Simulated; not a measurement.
```sh
dft run in.yaml --threads 8 --pin off --events-out ev --progress --plain --max-ram 19148MiB
```

```yaml
crystal:
  periodic: [false, false, false]
  atoms:
    - {symbol: Al, position_ang: [-0.109257, 0.230562, -0.093353]}
    - {symbol: C, position_ang: [-0.086338, -0.067991, -2.028998]}
    - {symbol: C, position_ang: [1.066934, 1.584214, 0.694443]}
    - {symbol: C, position_ang: [-1.379680, -0.743925, 1.034909]}
    - {symbol: H, position_ang: [0.903333, 0.089625, -2.467317]}
    - {symbol: H, position_ang: [-0.760942, 0.642427, -2.523316]}
    - {symbol: H, position_ang: [-0.427902, -1.068583, -2.308097]}
    - {symbol: H, position_ang: [1.273928, 1.403618, 1.752810]}
    - {symbol: H, position_ang: [2.022700, 1.666912, 0.168861]}
    - {symbol: H, position_ang: [0.592826, 2.571810, 0.631320]}
    - {symbol: H, position_ang: [-1.627245, -1.731676, 0.636216]}
    - {symbol: H, position_ang: [-2.323401, -0.187603, 1.098104]}
    - {symbol: H, position_ang: [-1.023315, -0.868913, 2.061210]}
basis:
  gaussian: {orbitals: def2-TZVPP}
hamiltonian: {xc: {name: B2PLYP}}
```

The computed geometry is a stationary point of PBE0-D4/def2-TZVP, a saddle point of order 3.

What structure does this define?

Formula C₃H₉Al. Coordination: 1 Al trigonal planar; 3 C tetrahedral.

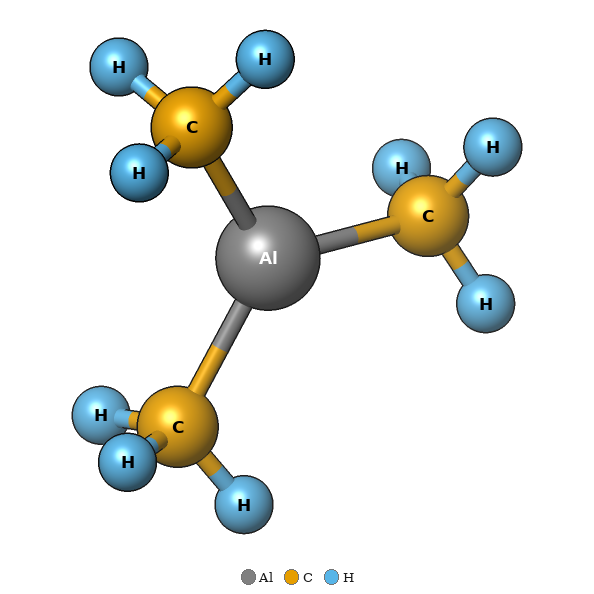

Run time: the calculation behind this (13 atoms in its input) needed 2.6 s of wall time on 8 threads of Arm Neoverse V1. The host was shared, so the time is rough. The program was a development build.
